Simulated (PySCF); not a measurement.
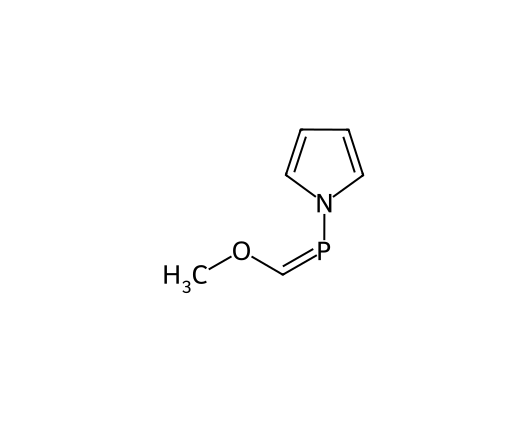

Skeletal drawing of a molecule.

Give its SMILES.

CO/C=P\n1cccc1

Give the formula, hydrogens included.

C6H8NOP.

The parts below concern this one geometry. Atoms keep their numbers from picture to picture. Computed geometry: GFN2-xTB optimisation. No frequency run is at hand to confirm it as a minimum.

Shape

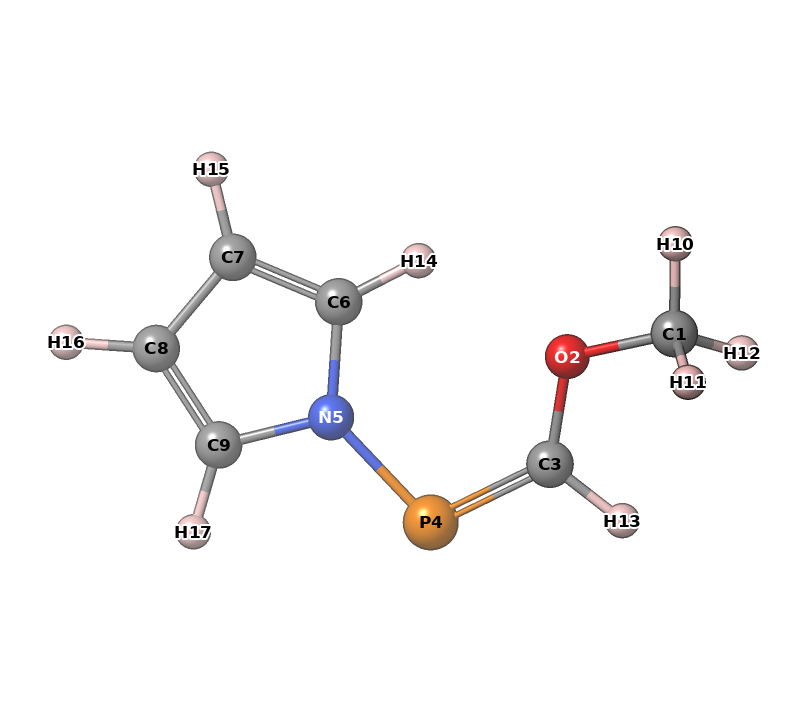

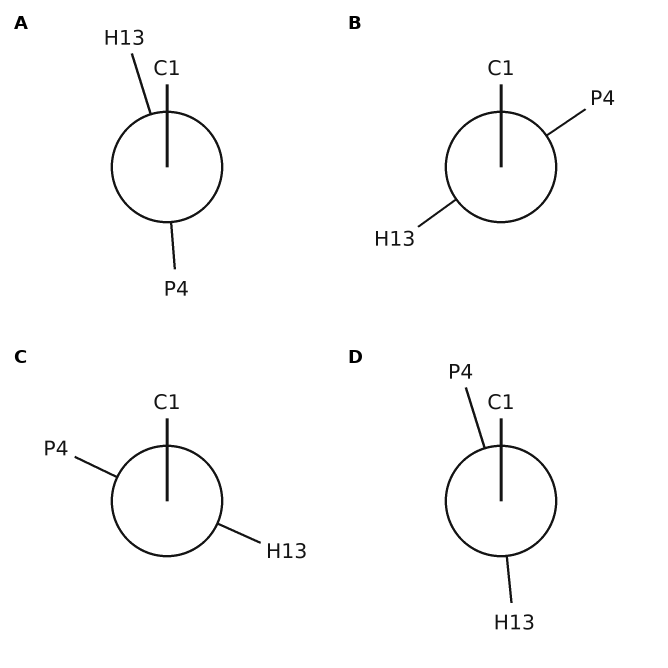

Atoms fade into the background with distance from the viewer. Bonds that would overlap in a projection are set slightly apart. No frequency run is at hand to confirm it as a minimum.

Which Newman projection shows the view along O2–C3, with O2 in front?

A. The torsion angle C1–O2–C3–P4 is 176°, antiperiplanar (anti).

NMR shielding

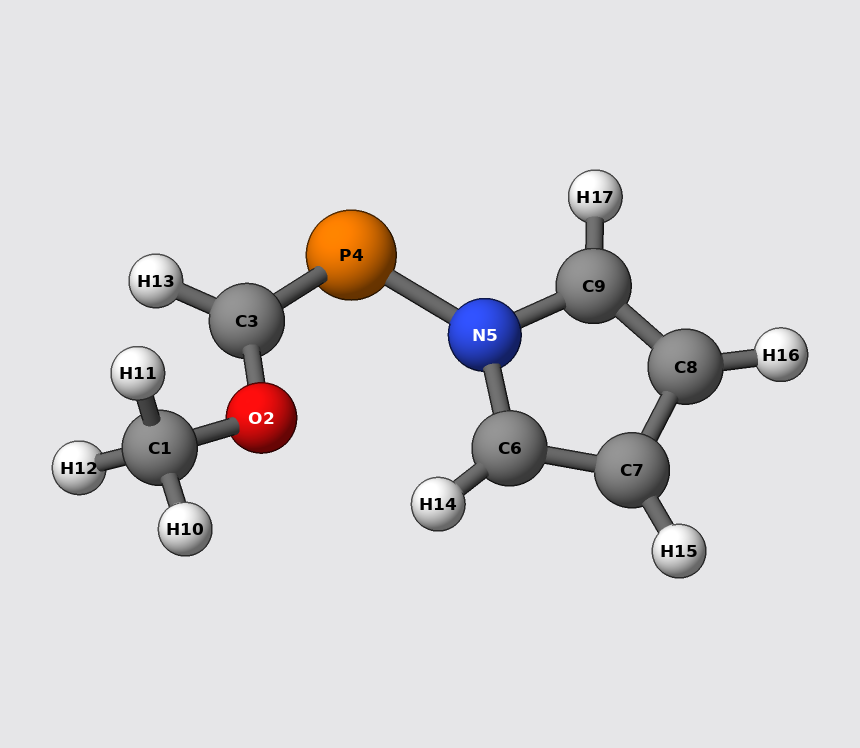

No frequency run is at hand to confirm it as a minimum. Method: GIAO PBE0/pcSseg-1 NMR shielding, non-relativistic, gas phase (PySCF 2.14.0). Principal shieldings σ11 ≤ σ22 ≤ σ33, span Ω = σ33 − σ11, skew κ = 3(σiso − σ22)/Ω.

Give the shielding tensors of the N atoms.

```csv
atom,σ11,σ22,σ33,σiso,Ω,κ
N5,2.3,40.9,184.3,75.8,182.0,0.58
```

Shieldings and span in ppm.

Electronic properties

No frequency run is at hand to confirm it as a minimum. Level of theory: PBE0/def2-SVPD, gas phase (PySCF 2.14.0). Excitations: vertical, linear response.

Computed properties:

- dipole moment: 3.26 D
- HOMO energy (Kohn–Sham orbital): −6.13 eV
- LUMO energy (Kohn–Sham orbital): −1.19 eV
- HOMO–LUMO gap: 4.94 eV
- mean static polarisability: 112.2 bohr³
- lowest vertical singlet excitation: 3.99 eV
- its oscillator strength: 0.004
- brightest of the 6 lowest singlets: 4.51 eV
- its oscillator strength: 0.32

Ring current

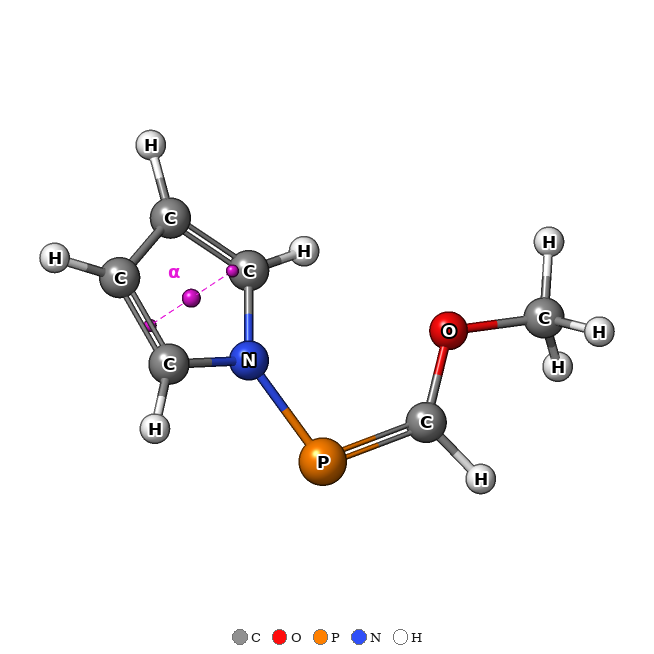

The small points mark where nucleus-independent chemical shifts (NICS) were computed: at the centre of each lettered ring and 1 Å above and below it. No frequency run is at hand to confirm it as a minimum. Method: GIAO PBE0/pcSseg-1 NMR shielding, non-relativistic, gas phase (PySCF 2.14.0).

Give NICS(0), NICS(1) and the out-of-plane component NICS(1)zz for each ring (means of the two sides).

| ring | members | NICS(0) | NICS(1) | NICS(1)zz |
| --- | --- | --- | --- | --- |
| α | C4N | −12.8 | −10.7 | −27.9 |

Values in ppm.

What do the values say about the ring currents?

Ring α: diatropic, as in an aromatic ring. NICS is one index among several.

The geometry is semi-empirical. Around P such bond lengths and angles can be off by a tenth of an ångström or more and by several degrees, and values that hang on the shape move with them.

Wall-clock times with 17 atoms in the input: PBE0/pcSseg-1 NMR shielding, 55 s; TDDFT PBE0/def2-SVPD, 79 s. They ran on one thread of Intel Xeon at 2.7 GHz. This isn't a like-for-like benchmark. The hosts were shared, so the times are rough.
